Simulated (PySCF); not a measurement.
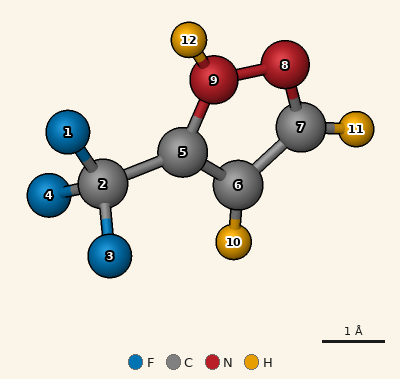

C₄H₃F₃N₂, before the relaxation. A ball-and-stick model, seen at a tilt.

The start comes from GFN2-xTB.

Theory: PySCF, PBE0-D3(BJ)/def2-SVP geometry optimisation, gas phase.

```xyz
12

F    -2.2919    0.8515    0.6663
C    -1.6931   -0.0945   -0.0787
F    -2.1577   -1.2769    0.3557
F    -2.1540    0.0527   -1.3310
C    -0.2122    0.0040    0.0017
C     0.7738   -0.7545   -0.5944
C     1.9699   -0.1792   -0.1403
N     1.7314    0.8392    0.6605
N     0.4193    0.9474    0.7441
H     0.6464   -1.5886   -1.2513
H     2.9751   -0.4696   -0.3673
H    -0.0057    1.6680    1.3087
```

Question: What does the optimiser find from here?

Answer: F4 moves most after the best rigid fit: 0.17 Å. By element the largest moves are F 0.17 Å, H 0.12 Å, N 0.06 Å, C 0.06 Å. Near-neighbour distances that change, for instance: C6–H10 1.069 → 1.087 Å, C2–F3 1.343 → 1.331 Å, C7–N8 1.317 → 1.328 Å, C6–C7 1.403 → 1.411 Å. Over 7 geometry steps the energy falls by 0.90 kcal/mol. Largest force component: 0.97 eV/Å at the start, 0.013 eV/Å at the end. The forces were under the threshold at step 5 (counted from 0), but the run went on from there.

Final geometry:

```xyz
12

F    -2.2602    0.7602    0.7968
C    -1.7039   -0.0950   -0.0745
F    -2.1495   -1.3180    0.2060
F    -2.1574    0.2212   -1.2884
C    -0.2178   -0.0147    0.0064
C     0.7737   -0.7954   -0.5556
C     1.9687   -0.1758   -0.1332
N     1.7283    0.8895    0.6218
N     0.4107    0.9697    0.6909
H     0.6453   -1.6779   -1.1769
H     2.9951   -0.4688   -0.3493
H    -0.0320    1.7043    1.2301
```

The end point in the same view:

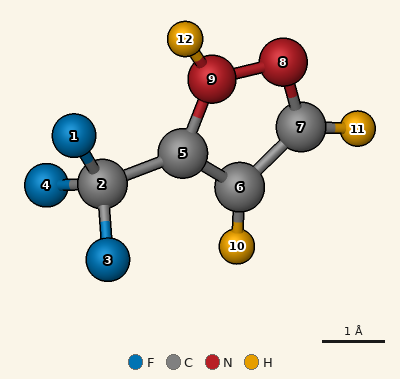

Time and hardware: the PBE0-D3(BJ)/def2-SVP geometry optimisation behind this (12 atoms in its input) took 96 s (wall time) on one thread (processor not recorded).
